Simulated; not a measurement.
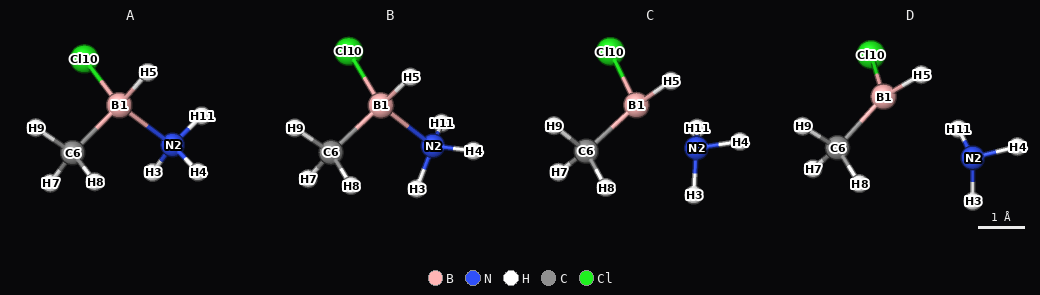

4 geometries from one relaxation of CH7BClN, in shuffled order. The picture is a ball-and-stick view, seen at a tilt.

The run was meant to prepare an end point of a later path (reaction) calculation, from a guessed geometry; whether the relaxed structure still is that end point isn't judged here.

Level of theory: RKS BLYP-D4/6-31G*. Set-up: no spin polarisation; force threshold 0.03 eV/Å; at most 50 steps.

Put them in the order of the run, from the start to the converged end.

D, C, B, A. They are steps 0, 3, 9, 16, at +0.848 eV, +0.274 eV, +0.069 eV relative to the last. The largest move after the best rigid fit is that of H4, 1.21 Å. Largest moves by element: H 1.21 Å, N 0.56 Å, B 0.53 Å, C 0.36 Å, Cl 0.27 Å. Some distances before and after: B1–N2 2.740 → 1.671 Å, B1–Cl10 1.844 → 1.910 Å, B1–C6 1.565 → 1.604 Å, N2–H11 1.043 → 1.030 Å. New bonds form, among them: B1–N2 (2.74 → 1.67 Å). Bond angles that change, for instance: H5–B1–C6 125.1° → 117.3°, C6–B1–Cl10 119.2° → 113.5°, H5–B1–Cl10 114.5° → 110.4°. The energy falls by 0.848 eV in 14 accepted moves (16 points after the start). The largest force component goes from 0.65 to 0.012 eV/Å. The line search rejected the trial steps at points 8, 13 of the run, counted from 0.

Limits of the set-up: the start holds two separate molecules, 2.6 Å apart at their closest, whose relative position is a soft coordinate.

Cost: the BLYP-D4/6-31G* relaxation behind this (11 atoms in its input) took 39 s on one thread of AMD EPYC 7B13 (Zen 3), with a peak memory of 0.17 GiB. Command: `dft run input.yaml --threads 1 --pin off --max-ram 2048MiB --backend cpu --events-out ev --progress --plain --runs-dir out`. The host was shared, and the program was a development build.
